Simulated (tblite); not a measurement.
## Molecular dynamics, with input and output: C3H7BrGeSi (part 1 of 2)

- system: C3H7BrGeSi
- method: GFN2-xTB Langevin dynamics, gas phase (tblite 0.8.0)

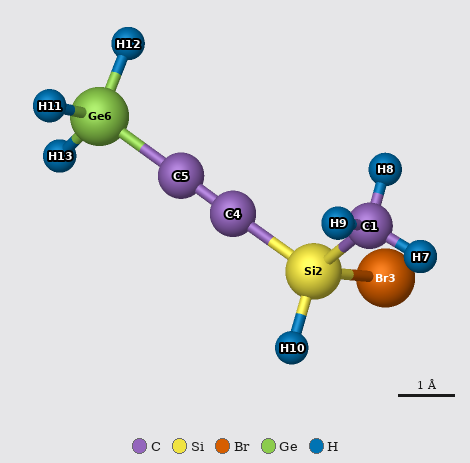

*The input geometry (ball-and-stick view, seen at a tilt; atoms are numbered from 1 in the order of the input). Sticks mark near contacts.*

Bond lengths as drawn: Br–Si 2.24 Å, C–C 1.21 Å, C–Ge 1.90 Å, C–H 1.09 Å, C–Si 1.85 to 1.89 Å, Ge–H 1.49 Å and H–Si 1.46 Å.

Input file:
```
{"job": {"kind": "md", "xc": "GFN2-xTB", "basis": "xTB", "temperature": 200, "steps": 2000, "every": 50}, "charge": 0, "multiplicity": 1}
C     -2.579596     0.772890    -0.095022
Si    -1.527141    -0.649818    -0.759269
Br    -2.016672    -2.482425     0.438780
C      0.272005    -0.333226    -0.489217
C      1.453054    -0.159201    -0.284625
Ge     3.302821     0.112784     0.025836
H     -3.639013     0.534507    -0.150110
H     -2.343834     0.986488     0.944970
H     -2.411769     1.680604    -0.666956
H     -1.803631    -1.012970    -2.143917
H      3.717348     1.357077    -0.684030
H      3.525220     0.255906     1.491118
H      4.046819    -1.062130    -0.506533
```

The first line tells a small driver script what to run in tblite; the rest is the geometry in Å.

Launched with:
```bash
OMP_NUM_THREADS=1 python <driver script> task.json out
```

What the program printed:
```
t/fs     T/K      E/eV
    0.0   166.7   -481.41576
   25.0   115.3   -481.26453
   50.0   181.4   -481.21687
   75.0   143.0   -481.19700
  100.0   197.2   -481.26589
  125.0   185.3   -481.17482
  150.0   176.2   -481.16453
  175.0   166.1   -481.17022
  200.0   142.2   -481.18521
  225.0   134.7   -481.12634
  250.0   187.4   -481.10969
  275.0   176.5   -481.08715
  300.0   240.7   -481.06997
  325.0   203.4   -481.02912
  350.0   232.5   -481.14835
  375.0   236.0   -481.16698
  400.0   179.8   -481.10516
  425.0   155.1   -481.11181
  450.0   154.9   -481.15205
  475.0   188.2   -481.21808
  500.0   187.3   -481.20266
  525.0   252.8   -481.23472
  550.0   199.9   -481.17385
  575.0   154.7   -481.07898
  600.0   205.5   -481.13534
  625.0   153.5   -481.09558
  650.0   193.8   -481.13284
  675.0   167.0   -481.16017
  700.0   253.5   -481.21692
  725.0   192.7   -481.09674
  750.0   179.9   -481.08953
  775.0   165.0   -481.07940
  800.0   215.1   -481.09976
  825.0   196.8   -481.10270
  850.0   199.2   -481.15635
  875.0   220.0   -481.15659
  900.0   166.1   -481.14894
  925.0   221.6   -481.08393
  950.0   186.6   -481.16810
  975.0   125.9   -481.18248
 1000.0   171.7   -481.20764
```

Trajectory as extended XYZ (Å, eV, eV/Å), 35 of the 41 frames kept, from step=0 to step=40:
```
13
Properties=species:S:1:pos:R:3:forces:R:3 step=0 time_fs=0.0 energy=-481.41576 temperature=166.7
C    -2.5796    0.7729   -0.0950   -0.0039  -0.0058   0.0030
Si   -1.5271   -0.6498   -0.7593   -0.0001  -0.0009   0.0026
Br   -2.0167   -2.4824    0.4388   -0.0012   0.0011   0.0003
C     0.2720   -0.3332   -0.4892    0.0021   0.0001  -0.0008
C     1.4531   -0.1592   -0.2846   -0.0023   0.0025  -0.0005
Ge    3.3028    0.1128    0.0258   -0.0027  -0.0067  -0.0024
H    -3.6390    0.5345   -0.1501   -0.0053  -0.0003  -0.0028
H    -2.3438    0.9865    0.9450    0.0040  -0.0009   0.0015
H    -2.4118    1.6806   -0.6670    0.0075   0.0035  -0.0027
H    -1.8036   -1.0130   -2.1439   -0.0011   0.0014   0.0003
H     3.7173    1.3571   -0.6840    0.0013   0.0033  -0.0040
H     3.5252    0.2559    1.4911   -0.0028   0.0015   0.0077
H     4.0468   -1.0621   -0.5065    0.0045   0.0012  -0.0023
13
Properties=species:S:1:pos:R:3:forces:R:3 step=1 time_fs=25.0 energy=-481.26453 temperature=115.3
C    -2.6689    0.7333   -0.1431   -0.9904   0.4551  -0.3862
Si   -1.5425   -0.6443   -0.7506   -0.5098  -0.1715  -0.6364
Br   -2.0102   -2.4613    0.4468   -0.0395  -0.2113   0.1679
C     0.2225   -0.2742   -0.4456    0.4158  -0.0657   0.0793
C     1.4118   -0.2222   -0.2242    0.7551   0.0891   0.1752
Ge    3.3097    0.0871    0.0242   -0.2864   0.2774  -0.0932
H    -3.7733    0.5610   -0.3350    1.3098  -0.0005   0.2886
H    -2.5100    0.8188    0.9336   -0.2238   0.2900  -0.1450
H    -2.4299    1.6928   -0.6436   -0.0564  -0.5307   0.4638
H    -1.7758   -1.0747   -2.1381    0.0731   0.1147   0.1792
H     3.5321    1.3649   -0.7776    0.0992  -0.3945   0.1085
H     3.6748    0.4071    1.4570   -0.2297  -0.1351  -0.2082
H     4.1641   -1.0738   -0.4439   -0.3169   0.2830   0.0064
13
Properties=species:S:1:pos:R:3:forces:R:3 step=2 time_fs=50.0 energy=-481.21687 temperature=181.4
C    -2.7767    0.7422   -0.0975    0.4034  -0.2484  -1.1479
Si   -1.5567   -0.5762   -0.7407    0.0648  -0.3438   0.2605
Br   -2.0289   -2.4610    0.4590    0.0348   0.2481  -0.2331
C     0.2293   -0.2619   -0.3472    0.2981  -0.0493  -0.0649
C     1.4335   -0.2145   -0.1723   -1.0602   0.3217  -0.3915
Ge    3.2796    0.0778    0.0063   -0.2550  -0.8902   0.2022
H    -3.7011    0.6014   -0.6442   -0.4664  -0.2942   0.3546
H    -2.9160    0.7115    0.9693   -0.1203   0.1029   0.1020
H    -2.4714    1.7185   -0.4485    0.3507   0.3117   0.3866
H    -1.6882   -0.9735   -2.1627   -0.0279   0.1633   0.4158
H     3.7494    1.2204   -0.7508    0.1387   0.5997  -0.2861
H     3.4120    0.1788    1.4622    0.3726   0.1244   0.3611
H     3.8480   -1.1792   -0.5376    0.2666  -0.0458   0.0407
13
Properties=species:S:1:pos:R:3:forces:R:3 step=4 time_fs=100.0 energy=-481.26589 temperature=197.2
C    -2.8541    0.6852   -0.0073    0.2987   0.1813  -0.8654
Si   -1.6149   -0.6222   -0.6546   -0.0050   0.7757  -0.1118
Br   -2.0379   -2.5182    0.3767   -0.0838  -0.5562   0.4025
C     0.1599   -0.1892   -0.3286   -0.9012  -0.2281  -0.1592
C     1.3531   -0.0751   -0.2113    0.9280   0.1763  -0.1448
Ge    3.2512    0.0865   -0.0525   -0.7324  -0.2974  -0.2814
H    -3.7585    0.7077   -0.6599    0.6609   0.0460   0.6845
H    -3.1161    0.4283    1.0049   -0.3380   0.0719   0.2375
H    -2.3932    1.6904    0.0027   -0.3600  -0.5199  -0.0750
H    -1.8063   -0.9985   -2.0437    0.0354   0.1039  -0.2054
H     3.7607    1.2647   -0.7595    0.0509   0.3653  -0.2018
H     3.4192    0.2119    1.3833    0.3546   0.0127   0.6799
H     3.8387   -1.1380   -0.6381    0.0919  -0.1315   0.0404
13
Properties=species:S:1:pos:R:3:forces:R:3 step=5 time_fs=125.0 energy=-481.17482 temperature=185.3
C    -2.7492    0.6917    0.1436    0.4501   0.1211  -2.0136
Si   -1.6528   -0.6334   -0.6722    0.7114   0.5395   0.2266
Br   -2.0774   -2.5497    0.3706   -0.0246  -0.2145  -0.0306
C     0.1276   -0.1849   -0.3272    1.8583  -0.2184  -0.0490
C     1.3566   -0.1025   -0.2463   -1.9850  -0.0008   0.0212
Ge    3.2399    0.1163   -0.0865    0.3244  -0.1745   0.0318
H    -3.6741    0.6281   -0.4405   -0.1270   0.3163   0.5815
H    -2.9061    0.5968    1.1810   -0.2917  -0.2261   0.9016
H    -2.2940    1.6695   -0.0597   -0.2688  -0.1970   0.1234
H    -1.7680   -0.8013   -2.1305   -0.1438  -0.0662   0.3285
H     3.6523    1.3457   -0.8942   -0.1218  -0.2523   0.4698
H     3.7060    0.0381    1.3823   -0.2804   0.2772  -0.6508
H     3.8684   -1.0659   -0.7835   -0.1012   0.0958   0.0596
13
Properties=species:S:1:pos:R:3:forces:R:3 step=6 time_fs=150.0 energy=-481.16453 temperature=176.2
C    -2.7009    0.7316    0.1957    0.9156  -1.1824   1.7251
Si   -1.6215   -0.5555   -0.6744   -0.8497  -0.7020   0.2604
Br   -2.1072   -2.5929    0.3491    0.1789   0.6127  -0.2835
C     0.1536   -0.2707   -0.3587    0.0931   0.0524  -0.0480
C     1.3325   -0.0795   -0.1755    0.6407  -0.2226  -0.0284
Ge    3.2348    0.1047   -0.1291   -0.7747   0.1057  -0.2754
H    -3.7241    0.7353   -0.0718   -0.8582  -0.2014  -0.2372
H    -2.6068    0.4738    1.2959   -0.3868   0.3584  -1.0008
H    -2.3278    1.7141    0.1069    0.4468   1.0110  -0.2624
H    -1.9894   -0.8470   -2.0471    0.0968   0.0552  -0.1661
H     3.4164    1.4642   -0.6443    0.2273   0.3742  -0.5142
H     3.6982    0.2266    1.2330    0.2474  -0.2555   0.8879
H     3.8810   -0.9757   -0.9023    0.0228  -0.0059  -0.0575
13
Properties=species:S:1:pos:R:3:forces:R:3 step=7 time_fs=175.0 energy=-481.17022 temperature=166.1
C    -2.7480    0.7591    0.2634    0.4731  -1.0128   0.3192
Si   -1.6522   -0.5786   -0.6487    0.2680   0.7737   1.0563
Br   -2.1301   -2.5779    0.3074    0.0479   0.3189  -0.2552
C     0.2002   -0.3212   -0.4116   -2.7777  -0.3473  -0.2603
C     1.3380   -0.1680   -0.0866    1.7817   0.5449   0.1624
Ge    3.2067    0.0987   -0.1362    0.7110  -0.4674   0.2967
H    -3.7916    0.5966    0.0379   -0.2608  -0.1970  -0.0640
H    -2.6534    0.7186    1.3688    0.1110   0.0147  -0.7366
H    -2.5240    1.7504   -0.0766    0.3184   0.3758  -0.0605
H    -1.8586   -0.5684   -2.0746   -0.2104  -0.2129  -0.3052
H     3.6843    1.3536   -0.8225   -0.2856  -0.0678   0.2400
H     3.7906   -0.0562    1.2763   -0.2167   0.1526  -0.5766
H     3.6786   -1.0460   -1.0040    0.0401   0.1246   0.1838
13
Properties=species:S:1:pos:R:3:forces:R:3 step=8 time_fs=200.0 energy=-481.18521 temperature=142.2
C    -2.7672    0.6692    0.2493   -2.1109   1.2160  -0.7742
Si   -1.6912   -0.5519   -0.5623    0.5905  -1.4354  -1.3574
Br   -2.1430   -2.5789    0.2795   -0.0290  -0.1430   0.1714
C     0.1194   -0.3698   -0.3094    1.9457   0.6667   0.1880
C     1.3180   -0.1298   -0.1582   -1.6434  -0.7232  -0.2731
Ge    3.2144    0.0646   -0.1298   -0.6831   0.3315   0.0388
H    -3.8205    0.2957    0.1947    0.6983   0.2595   0.2379
H    -2.5270    0.8578    1.2580    0.1928   0.2247   1.0706
H    -2.7936    1.6349   -0.2953    0.1922  -0.4852   0.3590
H    -2.1288   -0.7636   -1.9734    0.3440   0.1855   0.3718
H     3.3383    1.4486   -0.6474    0.2948   0.1446  -0.0467
H     3.7162   -0.0591    1.2467    0.0844   0.0061   0.2791
H     3.8381   -0.9245   -1.0113    0.1237  -0.2477  -0.2653
13
Properties=species:S:1:pos:R:3:forces:R:3 step=9 time_fs=225.0 energy=-481.12634 temperature=134.7
C    -2.9586    0.6955    0.2797    0.9189   0.0742  -0.2024
Si   -1.6996   -0.5717   -0.5327   -0.4943   0.6427  -0.2162
Br   -2.1535   -2.6105    0.2870   -0.0753   0.0484  -0.0969
C     0.1040   -0.3459   -0.1432   -0.2581   0.1086  -0.2763
C     1.3067   -0.2416   -0.2488    0.4123   0.3324   0.1442
Ge    3.2043    0.0257   -0.1340    0.0106  -0.5289   0.2728
H    -3.9873    0.3385    0.3607    0.3931  -0.2535   0.2523
H    -2.5416    0.9916    1.2740   -0.6276  -0.2349  -0.7543
H    -3.0412    1.6032   -0.3408    0.3212  -0.3244   0.2827
H    -1.7270   -0.5895   -2.0414   -0.1888  -0.1097   0.7780
H     3.6959    1.3998   -0.4665   -0.2223  -0.0440  -0.2668
H     3.5266   -0.1114    1.3407    0.0010  -0.1848  -0.2773
H     3.8654   -1.0600   -0.9917   -0.1907   0.4740   0.3600
13
Properties=species:S:1:pos:R:3:forces:R:3 step=11 time_fs=275.0 energy=-481.08715 temperature=176.5
C    -2.9731    0.5851    0.4075    0.7919  -0.4680  -1.4373
Si   -1.6865   -0.6433   -0.4309   -1.2744   1.6130   0.1816
Br   -2.2399   -2.6118    0.3093   -0.0502  -0.9321   0.3769
C     0.0855   -0.2461   -0.2444    1.3825  -0.3288   0.2680
C     1.3056   -0.3227   -0.2236   -1.7810  -0.1485  -0.0588
Ge    3.1336   -0.0426   -0.1366    1.2719   0.1558  -0.2071
H    -3.8877    0.0939    0.6842   -0.1959  -0.2966   0.1887
H    -2.5296    1.0447    1.2588    0.1671   0.3524   0.6117
H    -3.2458    1.3640   -0.3149    0.2018  -0.1352   0.2382
H    -1.8667   -0.6884   -1.8585   -0.1680  -0.0872  -0.4733
H     3.2172    1.3742   -0.5889    0.2006   0.1650  -0.0361
H     3.5575   -0.1081    1.2973    0.0258  -0.1137  -0.1166
H     4.0352   -0.8808   -1.0612   -0.5720   0.2239   0.4640
13
Properties=species:S:1:pos:R:3:forces:R:3 step=12 time_fs=300.0 energy=-481.06997 temperature=240.7
C    -2.9010    0.5558    0.4689   -0.0680   0.1308   0.1964
Si   -1.7912   -0.5780   -0.5421   -0.3858  -0.7830  -0.5956
Br   -2.2916   -2.6291    0.3613    0.2027   0.2613  -0.1912
C     0.0178   -0.3305   -0.2753    1.1729  -0.3373   0.1850
C     1.2229   -0.4255   -0.0645   -0.5364   0.9335  -0.2082
Ge    3.1376   -0.0175   -0.1168   -1.2399   0.2509   0.3442
H    -3.8630    0.0356    0.6449    0.4509   0.5688  -0.0806
H    -2.4074    0.7014    1.4496   -0.4890   0.2400  -0.4863
H    -3.0680    1.5224   -0.0458    0.0255  -0.5769   0.5867
H    -2.2321   -0.7456   -1.9733    0.3669   0.1436   0.6957
H     3.3488    1.4768   -0.3882   -0.1043  -0.6808  -0.0406
H     3.7930   -0.4140    1.1453    0.0529   0.0182   0.2793
H     3.4723   -1.0010   -1.1343    0.5516  -0.1688  -0.6846
13
Properties=species:S:1:pos:R:3:forces:R:3 step=13 time_fs=325.0 energy=-481.02912 temperature=203.4
C    -2.8154    0.5651    0.5894    0.0885  -1.0208   0.1198
Si   -1.8484   -0.5638   -0.6134    1.1593  -0.3622   0.8708
Br   -2.3297   -2.6053    0.4006    0.0956   0.4323  -0.5332
C     0.0320   -0.4516   -0.2310   -2.3859  -0.0064  -0.6401
C     1.1922   -0.2514    0.0029    1.5375  -0.1079  -0.0711
Ge    3.0954   -0.0203   -0.0808   -0.0291  -0.6741  -0.0584
H    -3.8520    0.2067    0.5283    0.1235   0.5321   0.1062
H    -2.4845    0.3718    1.6314   -0.1248   0.2598  -0.6536
H    -2.7323    1.6138    0.3630   -0.1402   0.1725   0.0182
H    -2.1772   -0.5638   -2.0625    0.1174  -0.0754   0.6227
H     3.2526    1.4023   -0.3090    0.1512   0.9551   0.2003
H     3.8728   -0.5403    1.1065   -0.3136   0.1518  -0.2426
H     3.6865   -0.5685   -1.3609   -0.2794  -0.2569   0.2610
13
Properties=species:S:1:pos:R:3:forces:R:3 step=14 time_fs=350.0 energy=-481.14835 temperature=232.5
C    -2.7849    0.6111    0.5630    0.4426  -1.5760   0.1890
Si   -1.7792   -0.6261   -0.5020   -1.7795   0.6971   0.3310
Br   -2.3462   -2.5299    0.3949   -0.2175  -1.0932   0.2891
C    -0.0248   -0.4273   -0.2463    1.0310   0.2808   0.1081
C     1.1340   -0.1332   -0.0946    1.1319   0.1731   0.0092
Ge    3.0465   -0.0095   -0.0180   -0.4041   0.2818  -0.1773
H    -3.8442    0.5466    0.3693   -0.1276   0.4268  -0.3246
H    -2.6784    0.2897    1.5999    0.0932   0.1051   0.1124
H    -2.3456    1.5658    0.4792   -0.1125   1.1435  -0.1592
H    -2.1284   -0.6790   -1.8862   -0.1445  -0.0119  -0.6169
H     3.5448    1.4270    0.0586   -0.2219  -0.4576  -0.0799
H     3.4250   -0.7755    1.1792    0.2027  -0.1140   0.3016
H     3.4988   -0.7315   -1.2461    0.1061   0.1445   0.0174
13
Properties=species:S:1:pos:R:3:forces:R:3 step=15 time_fs=375.0 energy=-481.16698 temperature=236.0
C    -2.7412    0.6455    0.5789   -0.4926   1.2680  -0.0966
Si   -1.7826   -0.5966   -0.4175   -0.3195  -0.3448  -0.8210
Br   -2.3545   -2.5527    0.4124   -0.0734  -0.6640   0.1970
C     0.0136   -0.3698   -0.1723    0.6976   0.3704  -0.1440
C     1.1798   -0.0263   -0.1280   -1.1337  -0.4673   0.0984
Ge    3.0217   -0.0141    0.0562    1.1728  -0.8141   0.3079
H    -3.7578    0.7426    0.1517    0.5781   0.3239   0.0231
H    -2.9369    0.4031    1.6186    0.4168  -0.0895   0.0815
H    -2.1825    1.6163    0.5210   -0.8730  -0.6649   0.1637
H    -2.1809   -0.6898   -1.8521    0.2405   0.1199   0.4957
H     3.5222    1.3161    0.3978    0.1415   0.5466  -0.1101
H     3.4697   -0.9030    1.2139   -0.3132   0.1715  -0.3497
H     3.5957   -0.6044   -1.2043   -0.0419   0.2443   0.1541
13
Properties=species:S:1:pos:R:3:forces:R:3 step=16 time_fs=400.0 energy=-481.10516 temperature=179.8
C    -2.7551    0.8067    0.6448    0.2556  -0.1656   0.4611
Si   -1.8785   -0.5368   -0.3788    0.8467  -0.2921   0.5025
Br   -2.3654   -2.6425    0.4312    0.0619   0.6192  -0.1956
C    -0.0208   -0.3652   -0.0953   -1.1014   0.1538  -0.3700
C     1.1371   -0.0125   -0.0994    0.7330  -0.5589   0.1624
Ge    3.0542   -0.0164    0.0945   -0.7525   1.3078  -0.7917
H    -3.7759    0.9073    0.3130   -0.2105   0.3404  -0.2602
H    -2.8451    0.5156    1.6999    0.2457   0.0085  -0.2281
H    -2.2238    1.7730    0.6224   -0.3825  -0.5060  -0.1747
H    -2.1872   -0.6363   -1.8034   -0.0481   0.0532   0.1240
H     3.3255    1.4758    0.2579    0.1279  -0.4212   0.5402
H     3.4075   -1.0104    1.1096    0.2384  -0.0596   0.2466
H     3.6676   -0.1766   -1.2576   -0.0143  -0.4795  -0.0165
13
Properties=species:S:1:pos:R:3:forces:R:3 step=18 time_fs=450.0 energy=-481.15205 temperature=154.9
C    -2.7845    0.6889    0.8499   -0.0811  -0.1936   0.1363
Si   -1.8412   -0.5853   -0.1769    0.3239   0.0209  -0.9518
Br   -2.2780   -2.7105    0.4478    0.0532   0.2878   0.0104
C     0.0071   -0.3289   -0.1346   -1.0133  -0.2687   0.1339
C     1.2107   -0.2636   -0.0760   -0.2156  -0.4134   0.2929
Ge    3.0396    0.0476    0.1682   -0.1286   0.2950   0.2264
H    -3.7938    0.8158    0.4615   -0.0516  -0.2243   0.2630
H    -2.8001    0.4650    1.9221   -0.1683  -0.0236  -0.3342
H    -2.3182    1.6498    0.7334    0.3136   0.3765  -0.0039
H    -2.2250   -0.5326   -1.6302    0.0646  -0.0797   0.6581
H     2.8919    1.3442    0.9245    0.5107  -0.2157   0.0412
H     3.8010   -1.0770    0.8164   -0.2136   0.3278  -0.1014
H     3.3799    0.3047   -1.2336    0.6062   0.1111  -0.3710
13
Properties=species:S:1:pos:R:3:forces:R:3 step=19 time_fs=475.0 energy=-481.21808 temperature=188.2
C    -2.7080    0.5374    1.0248    0.1257   0.6941  -1.3686
Si   -1.8042   -0.5860   -0.2253   -0.2585  -0.1759   0.3909
Br   -2.1926   -2.7001    0.4582   -0.0586   0.0520  -0.0709
C     0.0182   -0.4314   -0.1077    0.1243   0.1454  -0.1241
C     1.2187   -0.2877   -0.0808   -0.2175   0.3964  -0.1650
Ge    3.0392    0.0925    0.1439    0.8944   0.2756  -0.1554
H    -3.7458    0.5197    0.6957   -0.1297   0.1764   0.2762
H    -2.6545    0.2132    2.0313    0.0804  -0.3924   0.7889
H    -2.3617    1.5885    0.9890   -0.1539  -0.6128  -0.0722
H    -2.2840   -0.5244   -1.6046    0.0272   0.0420   0.1045
H     3.2694    1.1414    1.1752   -0.2354  -0.0165   0.2108
H     3.5657   -1.2040    0.5977    0.3436  -0.2506   0.1214
H     3.8703    0.6220   -1.0191   -0.5421  -0.3337   0.0636
13
Properties=species:S:1:pos:R:3:forces:R:3 step=20 time_fs=500.0 energy=-481.20266 temperature=187.3
C    -2.6276    0.3968    1.0899    0.1103  -0.5302   0.2347
Si   -1.8264   -0.6382   -0.2644    0.2304   0.1527   0.4469
Br   -2.1395   -2.6972    0.4299   -0.1902  -0.8518   0.0671
C     0.0053   -0.4694   -0.1618    1.3090   0.6524  -0.0771
C     1.1926   -0.1794   -0.0808   -0.8473  -0.6542   0.1057
Ge    3.0738    0.1344    0.1387   -0.5961  -0.6038   0.2752
H    -3.7162    0.3033    1.1444    0.3197  -0.0138   0.0200
H    -2.1780    0.0579    2.0379   -0.3822   0.3702  -0.2027
H    -2.3666    1.4182    0.9123   -0.0115   0.6351   0.1961
H    -2.3912   -0.4740   -1.5622   -0.1985   0.0173  -0.6395
H     3.1173    0.9893    1.3640    0.2497   0.0145  -0.1332
H     3.9056   -1.1338    0.2572   -0.3703   0.3605   0.0649
H     3.3789    0.7827   -1.1341    0.3770   0.4510  -0.3580
```

The tblite run behind this (13 atoms in its input) needed 24 s on one thread of Arm Neoverse N1, with a peak memory of 0.18 GiB. The host was shared with other jobs, which can slow a run.
